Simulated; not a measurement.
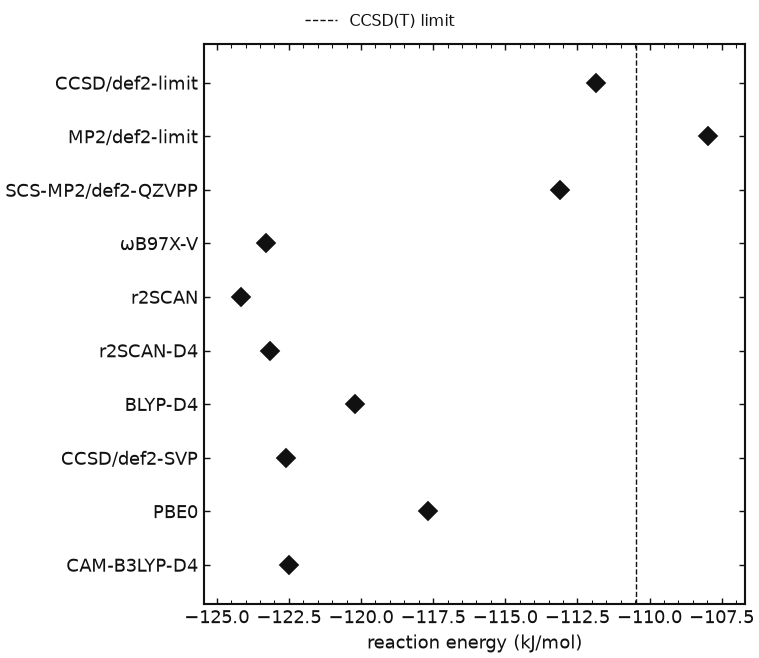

Electronic reaction energy of CH₅F₂NZr ([CH3][Zr]([NH2])([F])[F]) + HF (F) → CH₃F₃Zr ([CH3][Zr]([F])([F])[F]) + NH₃ (N) (SMILES in brackets) at several levels (functionals in def2-TZVPP unless a basis is named), isolated molecules at PBE0-D4 triple-zeta geometries, minima by their frequencies, no zero-point or thermal terms. The line is frozen-core CCSD(T) at the basis limit (MP2 extrapolated from triple and quadruple zeta, plus CCSD(T) less MP2 in a smaller set). No dispersion term is added to r2SCAN and PBE0. The distance of SCS-MP2/def2-QZVPP and CCSD/def2-SVP to the limit includes basis error. Core potentials past Kr.

What range do the values span, the line included?

From −124.1 kJ/mol (r2SCAN) to −108.0 kJ/mol (MP2/def2-limit).

Which level comes closest to the line (CCSD(T) limit), and which misses most?

Closest CCSD/def2-limit (−111.9 kJ/mol), against −110.5 kJ/mol; farthest r2SCAN (−124.1 kJ/mol).

Known limits of this run: outer-core shells are correlated without core-valence functions, which makes the correlated values less sure.
